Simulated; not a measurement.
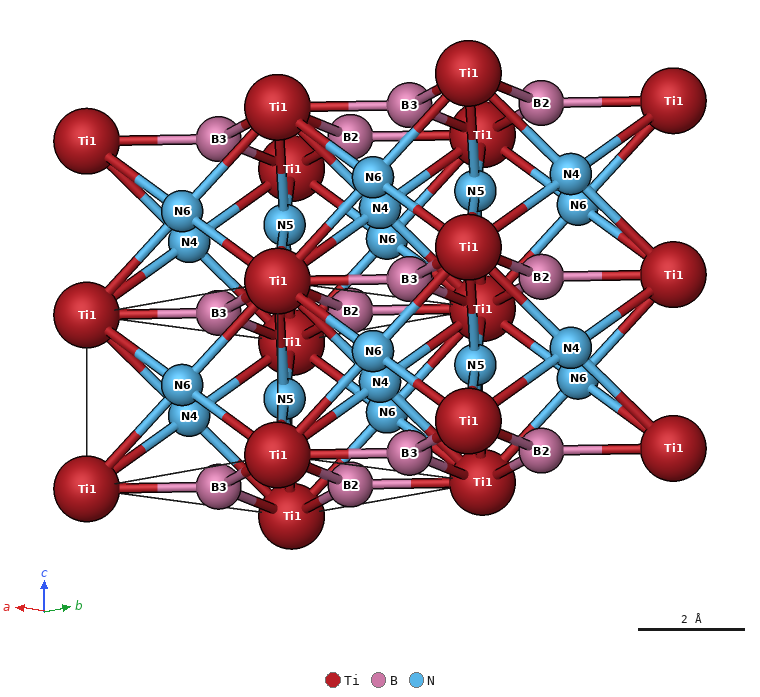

Figure 1. The structure as given in the input (ball-and-stick view of the cell of the calculation, repeated 1 × 2 × 2, seen at an oblique angle; atoms are numbered from 1 in the order of the input).

## Run report: TiB2N3, single-point calculation

The run: single-point calculation of TiB2N3 (P6/mmm, 6 atoms in the cell). Method and program: DFT PBE, scalar-relativistic, plane waves, PAW, spin-polarised.

The structure was made by a generator, so it may or may not be a known phase. Figures and captions count atoms from 1; the log counts them from 0 in places.

Output
```
Engine: dft, aarch64-unknown-linux-gnu
Pseudopotentials: kind: paw
Pseudopotential: Ti, paw, valence charge 12, recommended cutoff 420 eV (normal), Ti.paw
Pseudopotential: B, paw, valence charge 3, recommended cutoff 420 eV (normal), B.paw
Pseudopotential: N, paw, valence charge 5, recommended cutoff 420 eV (normal), N.paw
Functional definition: PBE
  parameter kappa = 0.804
  parameter beta = 0.06672455060314922
  exchange = pbe_x(kappa = kappa, mu = beta*pi^2/3)
  correlation = pbe_c(beta = beta)
Crystal: 6 atoms, lattice volume = 56.016 Å³
Basis set: ecut = 420 eV, 1109 PW (Γ), exchange–correlation on 60×60×48 points (8 copies of the dense FFT grid, shifted against one another)
Bands: 23, of which v1, the nominal top of the filled ones, is band 17 counted from 1 (16 counted from 0)
Symmetry: 24 space group operations
Space group: P6/mmm (ITA 191), of the structure as read, at distance tolerance 3.8e-5 Å
Magnetic group: BNS 191.233 (UNI 1463), of the structure as read, at distance tolerance 3.8e-5 Å
k-points: 28 of 216
Non-local potential: Ti, projectors of the file, l = 0: 3, l = 1: 2, l = 2: 3, l = 3: 1
Non-local potential: B, projectors of the file, l = 0: 2, l = 1: 2, l = 2: 1
Non-local potential: N, projectors of the file, l = 0: 2, l = 1: 2, l = 2: 1
PAW form: soft (Blöchl's): semilocal exchange-correlation on the pseudo side does not see the compensation charge
PAW one-centre angular grid: Ti, 590 points (default); XC on 64 Gauss nodes
PAW one-centre angular grid: B, 110 points (default); XC on 64 Gauss nodes
PAW one-centre angular grid: N, 110 points (default); XC on 64 Gauss nodes
Initial density: superposition of atomic densities (chi_scale 0.1, normalization cell, long waves kept (reshape's long-wave potential 0.00 eV rms))
Starting moments: Σ|m| = 1 μB on 1 of 6 sites
Initial wavefunctions: pseudopotential atomic-orbital guess
Functional: x = pbe(κ = 0.804, μ = 0.2195149727645171), c = pbe(β = 0.06672455060314922)
SCF iter   1: F=—  HF=-3956.453441 eV  |F-HF|=—  |Δ(HF+E_count)|=         —  Δρ=1.47e-1 (↑1.47e-1 ↓1.39e-1)  dr2=8.27e1  dr2_m=3.19e-2  M=0.914 μB ∫|m|=1.254 μB  β_m=1.00  ethr=3.10e-3  ⟨swp⟩=4.6  Hψ=4807  notcnv=0
preconditioner: auto → Kerker (q_TF=auto, 2.498 Å⁻¹)  [metal: Δε(μ)=0.007 eV  Ē_g=7.518 eV  σ=0.100 eV  W_gap=0.04  n_scr=20 (ndim 8)  ℏωp=24.8 eV  f_vac=0.000  D(μ)=4.23/eV (n_scr^D=46)]
spin=Collinear: Kerker preconditioning applied to the charge; magnetization (m = ρ↑ − ρ↓) channel mixes plain (no charge-response kernel on spin).
SCF iter   2: F=—  HF=-3952.149797 eV  |F-HF|=—  |Δ(HF+E_count)|=    4.30e0  Δρ=8.63e-2 (↑8.63e-2 ↓3.95e-2)  dr2=1.10e1  dr2_m=3.89e-1  M=0.147 μB ∫|m|=0.321 μB  β_m=0.30  ethr=3.10e-3  ⟨swp⟩=3.6  Hψ=3273  notcnv=0  defer=71
SCF iter   3: F=—  HF=-3950.880664 eV  |F-HF|=—  |Δ(HF+E_count)|=    1.27e0  Δρ=4.05e-2 (↑4.05e-2 ↓1.53e-2)  dr2=1.77e0  dr2_m=1.22e-1  M=0.258 μB ∫|m|=0.451 μB  β_m=0.30  ethr=3.10e-3  ⟨swp⟩=2.7  Hψ=2961  notcnv=0  defer=78
SCF iter   4: F=—  HF=-3953.788536 eV  |F-HF|=—  |Δ(HF+E_count)|=    2.91e0  Δρ=1.29e-1 (↑1.29e-1 ↓1.04e-1)  dr2=4.81e1  dr2_m=1.04e-1  M=0.873 μB ∫|m|=1.050 μB  β_m=1.00  ethr=3.10e-3  ⟨swp⟩=3.1  Hψ=4109  notcnv=0  defer=88
SCF iter   5: F=—  HF=-3950.620809 eV  |F-HF|=—  |Δ(HF+E_count)|=    3.17e0  Δρ=1.80e-2 (↑1.80e-2 ↓1.26e-2)  dr2=1.03e-1  dr2_m=1.03e-1  M=0.390 μB ∫|m|=0.585 μB  β_m=0.30  ethr=3.10e-3  ⟨swp⟩=3.1  Hψ=3438  notcnv=0  defer=72
SCF iter   6: F=—  HF=-3950.630168 eV  |F-HF|=—  |Δ(HF+E_count)|=   9.36e-3  Δρ=1.37e-2 (↑7.96e-3 ↓1.37e-2)  dr2=7.07e-2  dr2_m=5.30e-2  M=0.383 μB ∫|m|=0.569 μB  β_m=0.30  ethr=3.11e-4  ⟨swp⟩=2.8  Hψ=2475  notcnv=0  defer=80
SCF iter   7: F=—  HF=-3950.643594 eV  |F-HF|=—  |Δ(HF+E_count)|=   1.34e-2  Δρ=1.36e-2 (↑1.36e-2 ↓5.85e-3)  dr2=8.65e-2  dr2_m=4.52e-2  M=0.331 μB ∫|m|=0.497 μB  β_m=0.30  ethr=2.14e-4  ⟨swp⟩=2.9  Hψ=2112  notcnv=0  defer=80
SCF iter   8: F=—  HF=-3950.645070 eV  |F-HF|=—  |Δ(HF+E_count)|=   1.48e-3  Δρ=9.37e-3 (↑9.37e-3 ↓5.27e-3)  dr2=1.81e-2  dr2_m=2.71e-2  M=0.312 μB ∫|m|=0.469 μB  β_m=0.30  ethr=2.14e-4  ⟨swp⟩=1.6  Hψ=1383  notcnv=0  defer=79
SCF iter   9: F=—  HF=-3950.648404 eV  |F-HF|=—  |Δ(HF+E_count)|=   3.33e-3  Δρ=6.94e-3 (↑6.94e-3 ↓4.79e-3)  dr2=4.71e-3  dr2_m=1.76e-2  M=0.294 μB ∫|m|=0.439 μB  β_m=0.30  ethr=5.48e-5  ⟨swp⟩=1.4  Hψ=1297  notcnv=0  defer=79
Mixer restart at iter 9: flushing history
spin-set hold released at iteration 9 (site moments contracting): the magnetisation degrees of freedom join the quasi-Newton model from the next iteration; the mixer history was flushed
SCF iter  10: F=—  HF=-3950.651125 eV  |F-HF|=—  |Δ(HF+E_count)|=   2.72e-3  Δρ=4.93e-3 (↑4.62e-3 ↓4.93e-3)  dr2=4.85e-4  dr2_m=1.16e-2  M=0.276 μB ∫|m|=0.412 μB  β_m=0.65  ethr=1.43e-5  ⟨swp⟩=2.1  Hψ=1541  notcnv=0  defer=79
SCF iter  11: F=—  HF=-3950.657187 eV  |F-HF|=—  |Δ(HF+E_count)|=   6.06e-3  Δρ=4.78e-3 (↑4.78e-3 ↓1.65e-3)  dr2=1.28e-2  dr2_m=4.79e-3  M=0.229 μB ∫|m|=0.338 μB  β_m=0.82  ethr=1.47e-6  ⟨swp⟩=2.3  Hψ=2317  notcnv=0  defer=79
SCF iter  12: F=—  HF=-3950.660083 eV  |F-HF|=—  |Δ(HF+E_count)|=   2.90e-3  Δρ=1.07e-3 (↑1.03e-3 ↓1.07e-3)  dr2=1.61e-4  dr2_m=5.34e-4  M=0.150 μB ∫|m|=0.214 μB  β_m=0.91  ethr=1.47e-6  ⟨swp⟩=2.4  Hψ=2412  notcnv=0  defer=78
SCF iter  13: F=—  HF=-3950.661261 eV  |F-HF|=—  |Δ(HF+E_count)|=   1.18e-3  Δρ=6.97e-4 (↑5.72e-4 ↓6.97e-4)  dr2=2.17e-4  dr2_m=1.71e-4  M=0.101 μB ∫|m|=0.139 μB  β_m=0.96  ethr=4.88e-7  ⟨swp⟩=2.3  Hψ=2241  notcnv=0  defer=77
SCF iter  14: F=—  HF=-3950.661863 eV  |F-HF|=—  |Δ(HF+E_count)|=   6.02e-4  Δρ=2.14e-4 (↑2.03e-4 ↓2.14e-4)  dr2=2.68e-5  dr2_m=1.83e-5  M=0.038 μB ∫|m|=0.047 μB  β_m=0.98  ethr=4.88e-7  ⟨swp⟩=2.4  Hψ=2258  notcnv=0  defer=75
SCF iter  15: F=—  HF=-3950.661940 eV  |F-HF|=—  |Δ(HF+E_count)|=   7.65e-5  Δρ=8.16e-5 (↑8.16e-5 ↓7.84e-5)  dr2=1.58e-6  dr2_m=2.71e-6  M=0.010 μB ∫|m|=0.012 μB  β_m=0.99  ethr=8.11e-8  ⟨swp⟩=2.2  Hψ=2256  notcnv=0  defer=77
SCF iter  16: F=—  HF=-3950.661947 eV  |F-HF|=—  |Δ(HF+E_count)|=   7.48e-6  Δρ=2.90e-5 (↑1.96e-5 ↓2.90e-5)  dr2=4.37e-7  dr2_m=1.79e-7  M=0.003 μB ∫|m|=0.004 μB  β_m=0.97  ethr=4.79e-9  ⟨swp⟩=2.3  Hψ=2183  notcnv=0  defer=77
iter 17 did not close the SCF: its close was put off for a magnetic moment that had not settled (scf_convergence_deferred on its scf_iter line)
SCF iter  17: F=-3950.661948 eV  HF=-3950.661948 eV  |F-HF|=2.50e-8  |Δ(HF+E_count)|=   5.87e-7  Δρ=8.44e-6 (↑8.44e-6 ↓6.56e-6)  dr2=1.56e-8  dr2_m=2.58e-8  M=0.001 μB ∫|m|=0.001 μB  β_m=0.98  ethr=3.03e-10  ⟨swp⟩=6.2  Hψ=5846  notcnv=0
iter 18 did not close the SCF: its close was put off for a magnetic moment that had not settled (scf_convergence_deferred on its scf_iter line)
SCF iter  18: F=-3950.661948 eV  HF=-3950.661948 eV  |F-HF|=1.09e-8  |Δ(HF+E_count)|=   9.23e-8  Δρ=4.25e-6 (↑4.25e-6 ↓2.18e-6)  dr2=1.85e-8  dr2_m=3.40e-9  M=0.000 μB ∫|m|=0.001 μB  β_m=0.99  ethr=4.73e-11  ⟨swp⟩=1.7  Hψ=3776  notcnv=0
iter 19 did not close the SCF: its close was put off for a magnetic moment that had not settled (scf_convergence_deferred on its scf_iter line)
SCF iter  19: F=-3950.661948 eV  HF=-3950.661948 eV  |F-HF|=4.11e-10  |Δ(HF+E_count)|=   1.25e-8  Δρ=1.63e-6 (↑1.38e-6 ↓1.63e-6)  dr2=1.21e-9  dr2_m=9.44e-10  M=0.000 μB ∫|m|=0.000 μB  β_m=1.00  ethr=4.73e-11  ⟨swp⟩=2.0  Hψ=3727  notcnv=0
SCF iter  20: F=-3950.661948 eV  HF=-3950.661948 eV  |F-HF|=8.00e-11  |Δ(HF+E_count)|=   5.82e-9  Δρ=3.02e-7 (↑3.02e-7 ↓1.81e-7)  dr2=1.68e-10  dr2_m=7.76e-12  M=0.000 μB ∫|m|=0.000 μB  ethr=3.68e-12  ⟨swp⟩=1.0  Hψ=3713  notcnv=0
WARN: the starting moments were not kept: the SCF closed with an absolute magnetisation of 1.5e-5 μB, where they sum to 1 μB in size (1 site). That is at most 0.1 of that sum. Measured as dr2_m measures the in/out step, that magnetisation stands 5.8e-11 eV from none, at or under the dr2_threshold of 1.0e-7 eV: it is no larger than a step whose dr2_m would equal this threshold. The system may hold no moment; this SCF shows only that its start led to no more than that. To try another start: raise the starting moments (crystal.atoms[].spin, magnetization.per_species, magnetization.initial_magnetization, or on a non-collinear deck that types none of these the spinor_matrix: blocks that start its atoms; where the total moment is fixed, keep their sum and leave initial_magnetization as it is; typed ones take the place of any that the run laid by itself, positive ones on a crystal's lanthanoids without a Hubbard term where scf.initial_density.shell_occupations: [] is typed) or, if the notice of its spin-set hold's release reads "site moments contracting" or "site moments show no strong build", lengthen the hold (scf.mixing.spin_hold: { on: { confirm: 4 } }). Each may lead to a state that holds a moment. A second SCF, from the converged charge density, with the starting moments and any scf.initial_density.shell_occupations laid on it anew, would have followed, and was not run: the deck does not ask for one (magnetization.retry_lost_moments is false, the default). To let it run, set magnetization.retry_lost_moments: true and run the deck again, where that key's refused combinations let it; where memory then withholds it, that run's warning says so.
SCF 1 converged in 20 iterations: F = -3950.661948 eV  dr2 = 1.68e-10
  greatest PAW one-centre occupation: 0.999 electrons in one spin orbital (limit 2), on the Ti atom at site 0 (counted from 0), in its partial waves of l = 0
```

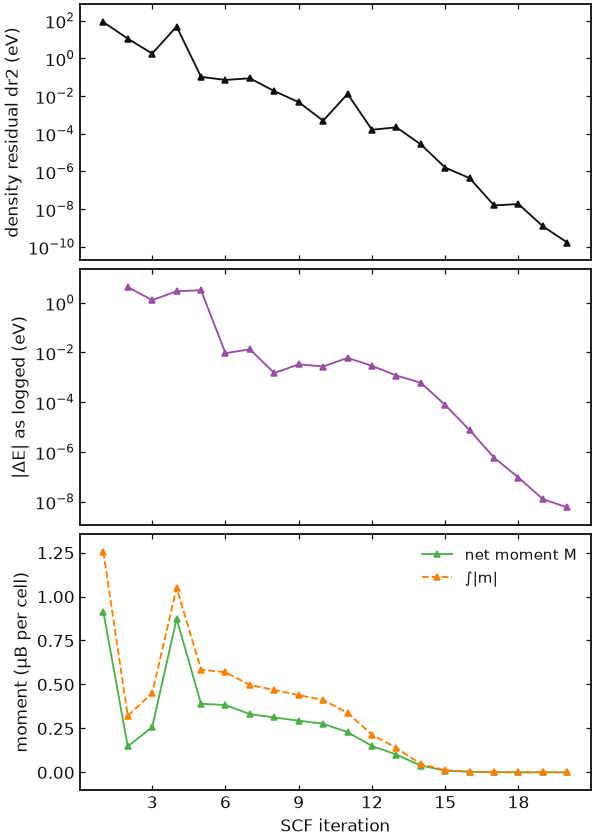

Figure 2. Convergence of the self-consistent field: density residual dr2, size of the energy change and magnetic moment against the SCF iteration. The residual falls unevenly and jumps up by a factor of two or more 2 times on the way down. The net moment goes from 0.9 to 0.0 μB per cell, and ∫|m| falls to zero.

```
SCF converged after 20 iterations
Magnetization: 0.0000 μB (16.5000 up, 16.5000 down)
Absolute magnetization: 0.0000 μB (∫|ρ↑−ρ↓|, with the PAW one-centre terms)
Spin contamination: 0.0000 ħ² per cell (⟨S²⟩ above its minimum at these occupations)
Per-site moments (μB) at R_I (Å): [(7.489984447599829e-6, 1.0349068980728864), (6.699396543669972e-7, 0.8757082578462807), (6.699396543669982e-7, 0.8757082578462809), (-8.080604154653421e-7, 0.8757082578462807), (-8.080604153809408e-7, 0.8757082578462809), (-8.080604153292154e-7, 0.8757082578462809)]
Free energy (F): -3950.661948 eV
Harris-Foulkes:  -3950.661948 eV  (|F-HF|=8.00e-11)
Internal energy: -3950.644003 eV  (E = F + TS)
E sigma→0 (E₀):  -3950.652976 eV
Entropy (-TS):   -0.017945 eV (-2.991 meV/atom)
Fermi energy:    10.614557 eV
--- Per-component energies (eV) ---
  E_band       = -132.949336
  E_kinetic    = 715.236391
  E_local      = -1319.309707  (includes V_loc(G=0)·N_el)
  E_nonlocal   = 177.664917
  E_hartree    = 467.066044
  E_xc         = -332.024917
  E_vxc        = -414.310164  (∫ρ·V_xc dr)
  E_paw        = -1580.109774  (= ΣΔE_a)
  E_vpaw       = -226.363263  (= ΣTr[D̂ρ^β])
  E_aug_tail   = 0.000332  (compensation charges beyond the density's cutoff)
  E_ewald      = -2079.167289
  E_smearing   = -0.017945  (= −TS)
  E_closure    = 0.000000  (closes the sum)
  Σ components = -3950.661948   (vs F -3950.661948, Δ=0.00e0)
--- Forces (eV/Å), atoms counted from 1 ---
  atom   1  Ti    -0.00000000     0.00000000     0.00000000
  atom   2  B      0.00000000    -0.00000000     0.00000000
  atom   3  B      0.00000000     0.00000000     0.00000000
  atom   4  N      0.00000000    -0.00000000     0.00000000
  atom   5  N      0.00000000     0.00000000     0.00000000
  atom   6  N      0.00000000     0.00000000     0.00000000
  max |Σ_I F_I| component: 1.11e-16 eV/Å
--- Stress (GPa, compression-positive) ---
       -6.060834      -0.000000       0.000000
       -0.000000      -6.060834       0.000000
        0.000000       0.000000     -35.857549
  P = ⅓ Tr σ = -15.9931 GPa (-159.931 kbar)
--- Band table (eV; the first three rows and the last of 56) ---
  k-point 0 ↑: bands = ["-46.8503", "-23.2369", "-23.0275", "-23.0275", "-7.5783", "-2.3259", "-2.3259", "1.7151", "3.9364", "5.1272", "5.1272", "5.3676", "8.9064", "8.9064", "9.1524", "9.1524", "10.5299", "11.5388", "11.5388", "12.2584", "12.7231", "12.9520", "12.9520"]
  k-point 1 ↑: bands = ["-46.8490", "-23.2542", "-23.0256", "-23.0256", "-7.4145", "-2.1884", "-2.1884", "1.8434", "1.9282", "5.1618", "5.1618", "6.9207", "6.9207", "7.7310", "10.5755", "10.9893", "10.9893", "11.0631", "11.4997", "11.4997", "12.2781", "13.1582", "13.1582"]
  k-point 2 ↑: bands = ["-46.8465", "-23.2887", "-23.0217", "-23.0217", "-7.0356", "-1.8760", "-1.8760", "0.0497", "2.1357", "5.2284", "5.2284", "5.2908", "5.2908", "8.9055", "10.4152", "11.6545", "11.6545", "12.1120", "12.1120", "12.3184", "12.7254", "13.3408", "13.3408"]
  k-point 27 ↓: bands = ["-46.8449", "-23.3030", "-23.0282", "-23.0282", "-5.1026", "-5.1026", "-2.1504", "1.4589", "1.4589", "4.2408", "6.3704", "6.3704", "6.7904", "9.8860", "9.8860", "10.0405", "10.0405", "11.5896", "11.6696", "12.2879", "12.2879", "14.0226", "14.0226"]
--- Löwdin populations: 6 sites ---
  site symbol       q [e]    m [muB]
     0     Ti     11.0354     0.0000
     1      B      2.9787     0.0000
     2      B      2.9787     0.0000
     3      N      5.2892    -0.0000
     4      N      5.2892    -0.0000
     5      N      5.2892    -0.0000
  spilling = 0.004237 (of n_electrons = 33.000000)
```

File populations.tsv
```
# site	symbol	l	j	q_up	q_dn
# orbitals = lowdin
# n_electrons = 33.000000
# spilling = 0.004237
0	Ti	0_3S	-	0.959521	0.959521
0	Ti	0_4S	-	0.185861	0.185860
0	Ti	1_3P	-	2.990984	2.990984
0	Ti	2_3D	-	1.381319	1.381309
1	B	0_2S	-	0.542303	0.542303
1	B	1_2P	-	0.947026	0.947025
2	B	0_2S	-	0.542303	0.542303
2	B	1_2P	-	0.947026	0.947025
3	N	0_2S	-	0.920373	0.920373
3	N	1_2P	-	1.724210	1.724211
4	N	0_2S	-	0.920373	0.920373
4	N	1_2P	-	1.724210	1.724211
5	N	0_2S	-	0.920373	0.920373
5	N	1_2P	-	1.724210	1.724211
```

This output came from the following input.

Input
```yaml
crystal:
  lattice:
    - [4.34548201, 0.0, 0.0]
    - [-2.17274101, 3.76329781, 0.0]
    - [0.0, 0.0, 3.42533318]
  atoms:
    - { symbol: Ti, position: [0.0, 0.0, 0.0], spin: 1.0 }
    - { symbol: B, position: [0.33333333, 0.66666667, 0.0] }
    - { symbol: B, position: [0.66666667, 0.33333333, 0.0] }
    - { symbol: "N", position: [0.5, 0.0, 0.5] }
    - { symbol: "N", position: [0.5, 0.5, 0.5] }
    - { symbol: "N", position: [0.0, 0.5, 0.5] }
basis:
  ecutwfc: 420
kpoints:
  mp_grid: { grid: [6, 6, 6] }
hamiltonian:
  xc: pbe
scf:
  occupations: { method: gaussian, width: 0.1 }
  lower_state_search: "off"
output:
  forces: true
  stress: true
  eigenvalues: true
  populations: true
magnetization:
  spin_polarized: true
```

Command:
```bash
dft run input.yaml --threads 1 --pin off --max-ram 2560MiB --backend cpu --events-out ev --progress --plain --runs-dir out
```

Results in brief

- outcome: converged
- space group (tolerance 0.01 Å): P6/mmm (191)
- electrons treated: 33
- free energy: −3950.6619 eV
- Fermi energy: 10.615 eV
- gap on the k-point mesh: none (metallic)
- net moment of the cell: 0.00 μB
- integrated absolute moment: 0.00 μB
- pressure: −15.99 GPa
- largest force (length of the vector): under 0.001 eV/Å
- hardware: 1 thread of Arm Neoverse V2, 24 GiB of memory available, shared host
- wall time: 8.7 s
- peak memory: 0.33 GiB

Remarks

The program warns: some starting moments were not kept.
